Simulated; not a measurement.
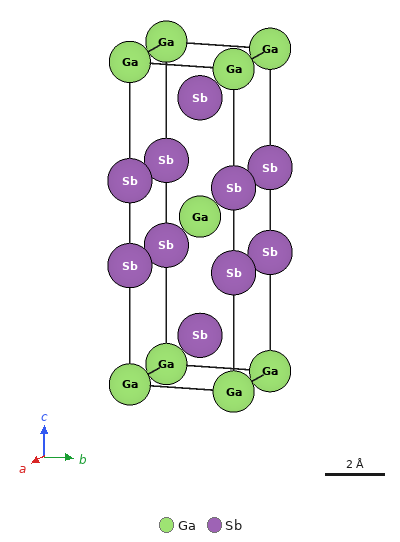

The structure as given in the input (spheres-only view of the cell 2 times as large as that of the calculation, set on its symmetry axes, seen slightly off an axis).

# Run report: GaSb2, single-point calculation

The run: single-point calculation of GaSb2 (I4/mmm, 3 atoms in the cell). Method and program: DFT, PBE, plane waves, PAW, no spin polarisation.

The structure was made by swapping elements on the sites of another compound; it need not be a known phase. Some settings of this run were made unusual or wrong on purpose.

**Input file**
```yaml
crystal:
  lattice:
    - [-1.8662756838, 1.8662756838, 5.5796067807]
    - [1.8662756838, -1.8662756838, 5.5796067807]
    - [1.8662756838, 1.8662756838, -5.5796067807]
  atoms:
    - { symbol: Ga, position: [0.0, 0.0, 0.0] }
    - { symbol: Sb, position: [0.3683472835, 0.3683472835, 0.0] }
    - { symbol: Sb, position: [0.6316527165, 0.6316527165, 0.0] }
basis:
  ecutwfc: 420
kpoints:
  mp_grid: { grid: [18, 18, 18] }
hamiltonian:
  xc: pbe
scf:
  occupations: { method: methfessel_paxton, width: 2.0 }
  max_iter: 50
output:
  forces: true
  eigenvalues: true
  stress: true
```

Run on 1 thread of Intel Xeon (Granite Rapids), 192 GiB of memory available, shared host.

Run as:
```bash
dft run input.yaml --threads 1 --pin off --max-ram 2560MiB --backend cpu --events-out ev --progress --plain --runs-dir out
```

**What the program printed**
```
basis.fft_grid_basis auto: the FFT boxes are laid along the combinations [[1, 0, 1], [0, 1, 1], [0, 0, 1]] of the cell's own vectors, 3.733, 3.733 and 6.172 Å long. The dense box has 25×25×45 points. Along the cell's own vectors, as sized, it would have 45×45×45, 3.24 times as many. Of the 16 symmetry operations that the crystal satisfies within crystal.symmetry.tolerance (time reversal apart; of a slab, those that keep its plane) the dense box along the cell's own vectors carries 16, and the one as laid loses 12 of those. basis.fft_grid_basis: typed keeps the cell's own vectors: state it where this run's energies or levels are differenced outside the engine with another run's, or held beside a run that keeps those vectors.
band count auto-derived: 35 (N_el = 43.0; filled up to band 22; 26 by the electrons, moments and atoms)
Engine: dft, x86_64-unknown-linux-gnu
Pseudopotentials: kind: paw
Pseudopotential: Ga, paw, valence charge 13, recommended cutoff 420 eV (normal), Ga.paw
Pseudopotential: Sb, paw, valence charge 15, recommended cutoff 420 eV (normal), Sb.paw
Functional definition: PBE
  parameter kappa = 0.804
  parameter beta = 0.06672455060314922
  exchange = pbe_x(kappa = kappa, mu = beta*pi^2/3)
  correlation = pbe_c(beta = beta)
Crystal: 3 atoms, lattice volume = 77.735 Å³
Basis set: ecut = 420 eV, 1551 PW (Γ), FFT grids on a1+a3, a2+a3, a3, exchange–correlation on 50×50×90 points (8 copies of the dense FFT grid, shifted against one another)
Bands: 35, of which v1, the nominal top of the filled ones, is band 22 counted from 1 (21 counted from 0)
Symmetry: 16 space group operations
Space group: I4/mmm (ITA 139), of the structure as read, at distance tolerance 4.3e-5 Å
k-points: 480 of 5832
Non-local potential: Ga, projectors of the file, l = 0: 2, l = 1: 2, l = 2: 3, l = 3: 1
Non-local potential: Sb, projectors of the file, l = 0: 2, l = 1: 2, l = 2: 2, l = 3: 2
PAW form: soft (Blöchl's): semilocal exchange-correlation on the pseudo side does not see the compensation charge
PAW one-centre angular grid: Ga, 590 points (default); XC on 64 Gauss nodes
PAW one-centre angular grid: Sb, 590 points (default); XC on 64 Gauss nodes
Initial density: superposition of atomic densities (neutral atoms: chi_scale 0, normalization atom), corrected by the library's trained network
Initial wavefunctions: pseudopotential atomic-orbital guess
Functional: x = pbe(κ = 0.804, μ = 0.2195149727645171), c = pbe(β = 0.06672455060314922)
SCF iter   1: F=—  HF=-16751.473077 eV  |F-HF|=—  |Δ(HF+E_count)|=         —  Δρ=1.70e-3  dr2=2.93e-3  ethr=1.77e-3  ⟨swp⟩=10.0  Hψ=87691  notcnv=0
preconditioner: auto → Kerker (q_TF=auto, 2.472 Å⁻¹)  [metal: Δε(μ)=0.006 eV  Ē_g=16.762 eV  σ=2.000 eV  W_gap=0.00  n_scr=24 (ndim 8)  ℏωp=20.2 eV  f_vac=0.000  D(μ)=1.61/eV (n_scr^D=10)]
SCF iter   2: F=—  HF=-16751.472611 eV  |F-HF|=—  |Δ(HF+E_count)|=   4.66e-4  S|Δr|=    0.00e0  Δρ=1.05e-3  dr2=9.89e-4  ethr=6.83e-6  ⟨swp⟩=2.0  Hψ=29953  notcnv=0
SCF iter   3: F=—  HF=-16751.472558 eV  |F-HF|=—  |Δ(HF+E_count)|=   5.29e-5  S|Δr|=    0.00e0  Δρ=4.88e-4  dr2=2.35e-4  ethr=2.30e-6  ⟨swp⟩=2.0  Hψ=19499  notcnv=0
SCF iter   4: F=—  HF=-16751.472551 eV  |F-HF|=—  |Δ(HF+E_count)|=   7.62e-6  S|Δr|=    0.00e0  Δρ=1.82e-4  dr2=3.85e-5  ethr=5.46e-7  ⟨swp⟩=2.1  Hψ=22072  notcnv=0
SCF iter   5: F=—  HF=-16751.472538 eV  |F-HF|=—  |Δ(HF+E_count)|=   1.27e-5  S|Δr|=    0.00e0  Δρ=9.63e-5  dr2=4.33e-6  ethr=8.96e-8  ⟨swp⟩=2.0  Hψ=22381  notcnv=0
SCF iter   6: F=—  HF=-16751.472538 eV  |F-HF|=—  |Δ(HF+E_count)|=   3.62e-7  S|Δr|=    0.00e0  Δρ=3.51e-5  dr2=6.74e-7  ethr=1.01e-8  ⟨swp⟩=3.0  Hψ=33017  notcnv=0
SCF iter   7: F=-16751.472538 eV  HF=-16751.472538 eV  |F-HF|=4.97e-8  |Δ(HF+E_count)|=   2.61e-8  S|Δr|=    0.00e0  Δρ=7.13e-6  dr2=4.34e-8  ethr=2.33e-10  ⟨swp⟩=5.7  Hψ=75915  notcnv=0
SCF 1 converged in 7 iterations: F = -16751.472538 eV  dr2 = 4.34e-8
  greatest PAW one-centre occupation: 0.996 electrons in one spin orbital (limit 2), on the Sb atom at site 2 (counted from 0), in its partial waves of l = 2
```

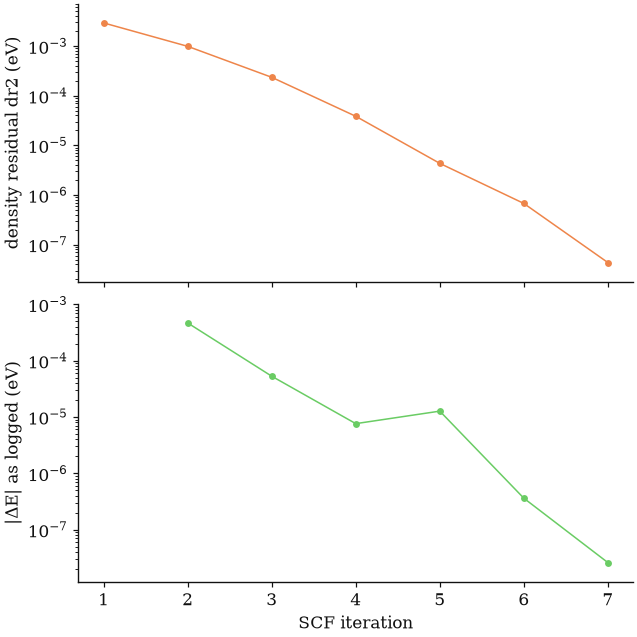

Convergence of the self-consistent field: density residual dr2 and size of the energy change against the SCF iteration. The residual falls at every step.

```
SCF converged after 7 iterations
Stability not checked: this state was not tested for a lower state beside it, because cold or Methfessel-Paxton smearing, or corrected tetrahedra, fill the levels in a way that the test cannot read (fill_not_monotonic; see scf.lower_state_search)
Free energy (F): -16751.472538 eV
Harris-Foulkes:  -16751.472538 eV  (|F-HF|=4.97e-8)
Internal energy: -16751.543530 eV  (E = F + TS)
E sigma→0 (E₀):  -16751.490286 eV
Entropy (-TS):   0.070991 eV (23.664 meV/atom)
Fermi energy:    10.049638 eV
Step filling:    the computed levels leave a gap of 0.0048 eV = 0.0 smearing widths at the electron count; against every level under it full and every level over it empty, smearing changes F+E_penalty+E_count by +92.859 meV and its σ→0 estimate by +75.111 meV
--- Per-component energies (eV) ---
  E_band       = -362.639078
  E_kinetic    = 527.472889
  E_local      = -5039.042527  (includes V_loc(G=0)·N_el)
  E_nonlocal   = 1145.888989
  E_hartree    = 2323.115879
  E_xc         = -345.939030
  E_vxc        = -250.159477  (∫ρ·V_xc dr)
  E_paw        = -11135.400339  (= ΣΔE_a)
  E_vpaw       = -1393.016630  (= ΣTr[D̂ρ^β])
  E_aug_tail   = -0.000121  (compensation charges beyond the density's cutoff)
  E_ewald      = -4227.639270
  E_smearing   = 0.070991  (= −TS)
  E_closure    = 0.000000  (closes the sum)
  Σ components = -16751.472538   (vs F -16751.472538, Δ=0.00e0)
--- Forces (eV/Å), atoms counted from 1 ---
  atom   1  Ga    -0.00000000     0.00000000    -0.00000000
  atom   2  Sb    -0.00000000     0.00000000    -0.31209793
  atom   3  Sb    -0.00000000    -0.00000000     0.31209793
  max |Σ_I F_I| component: 1.52e-18 eV/Å
--- Stress (GPa, compression-positive) ---
        0.026177      -0.000000       0.000000
       -0.000000       0.026177       0.000000
        0.000000       0.000000       1.164854
  P = ⅓ Tr σ = 0.4057 GPa (4.057 kbar)
--- Band table (eV; the first three rows and the last of 480) ---
  k-point 0: bands = ["-19.1329", "-19.0617", "-19.0617", "-19.0435", "-19.0433", "-19.0298", "-19.0298", "-19.0297", "-19.0188", "-18.9990", "-4.7986", "-4.7853", "-4.7743", "-4.7723", "-4.7723", "-2.2050", "1.6521", "4.4479", "9.0166", "9.4501", "9.4501", "10.9730", "10.9730", "11.3973", "14.3583", "15.4900", "16.7410", "17.7465", "17.7465", "20.5741", "20.7128", "22.0301", "22.1129", "22.3283", "22.3283"]
  k-point 1: bands = ["-19.1326", "-19.0625", "-19.0619", "-19.0425", "-19.0422", "-19.0300", "-19.0299", "-19.0297", "-19.0191", "-18.9985", "-4.7968", "-4.7838", "-4.7755", "-4.7734", "-4.7728", "-2.1451", "1.6968", "4.5063", "8.0969", "9.2199", "10.1646", "10.4912", "10.7267", "12.2837", "14.7021", "15.8544", "16.6863", "17.0772", "17.7008", "20.3889", "20.6883", "21.0626", "21.7913", "22.2903", "22.5164"]
  k-point 2: bands = ["-19.1318", "-19.0648", "-19.0624", "-19.0395", "-19.0392", "-19.0306", "-19.0306", "-19.0292", "-19.0199", "-18.9970", "-4.7917", "-4.7824", "-4.7769", "-4.7765", "-4.7744", "-1.9655", "1.8256", "4.6755", "7.1384", "8.6732", "9.3062", "10.1563", "11.7882", "13.3229", "15.5814", "15.6431", "16.5466", "16.7761", "17.5677", "19.7732", "20.2039", "20.9414", "21.0037", "21.8953", "21.9672"]
  k-point 479: bands = ["-19.1385", "-19.0754", "-19.0754", "-19.0488", "-19.0380", "-19.0246", "-19.0238", "-19.0160", "-19.0160", "-18.9929", "-4.7986", "-4.7857", "-4.7743", "-4.7719", "-4.7719", "-1.6024", "-0.1701", "6.9885", "8.8220", "8.8220", "9.8385", "10.4986", "12.6360", "12.6360", "13.7506", "14.3760", "15.8766", "15.8840", "15.8840", "17.9030", "18.6388", "20.9798", "20.9798", "22.4235", "23.4426"]
```

**What the run reported**

| quantity | value |
| --- | --- |
| outcome | converged |
| space group (tolerance 0.01 Å) | I4/mmm (139) |
| electrons treated | 43 |
| free energy | −16751.4725 eV |
| Fermi energy | 10.050 eV |
| gap on the k-point mesh | none (metallic) |
| pressure | 0.41 GPa |
| largest force (length of the vector) | 0.312 eV/Å |
| wall time | 29 s |
| peak memory | 1.1 GiB |

This input holds a deliberate fault: a smearing of electronvolts (`scf.occupations`). So wide a smearing fills empty bands and washes out gaps and moments. The run converged all the same; its numbers are those of the faulty input and shouldn't be used.
